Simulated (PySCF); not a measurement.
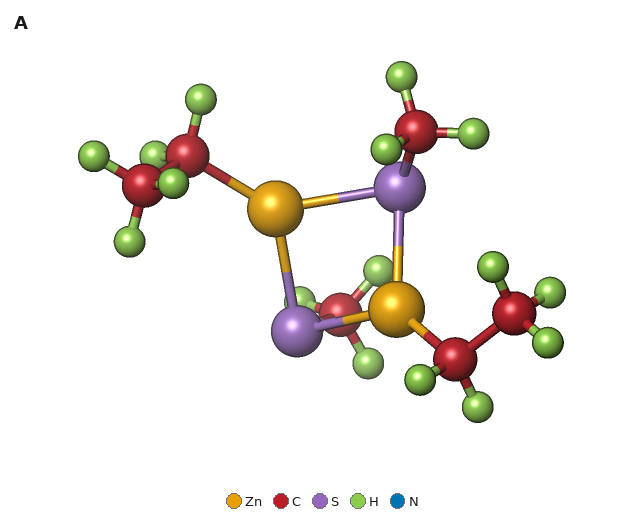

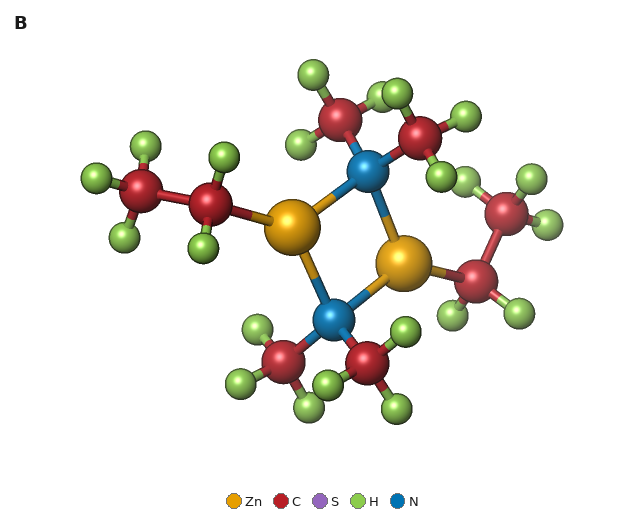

Two related species, optimised with PBE0-D3(BJ)/def2-SVP; properties computed with PySCF 2.14.0. Both: charge 0, singlet.

Identify both.

A is (EtZn-mu-SMe)2, B is (EtZn-mu-NMe2)2.

Compare them. With CAM-B3LYP/def2-SVPD: dipole moment (D), HOMO–LUMO gap (eV), HOMO energy (Kohn–Sham orbital) (eV), lowest vertical singlet excitation (eV), mean static polarisability (bohr³).

```
                               quantity      A      B
                      dipole moment (D)   1.46   0.52
                     HOMO–LUMO gap (eV)   7.47   7.65
   HOMO energy (Kohn–Sham orbital) (eV)  −7.72  −7.17
lowest vertical singlet excitation (eV)   4.57   4.75
     mean static polarisability (bohr³)  166.7  161.3
```

Each is one conformer, and no frequency run is at hand to confirm it as a minimum.

Cost: 4 timed runs behind this (inputs of 26 to 34 atoms) needed 2.7 to 11 min of wall time each, on 2 threads of AMD EPYC 9R45 or Intel Xeon 6975P-C. The hosts were shared with other jobs, which can slow a run.
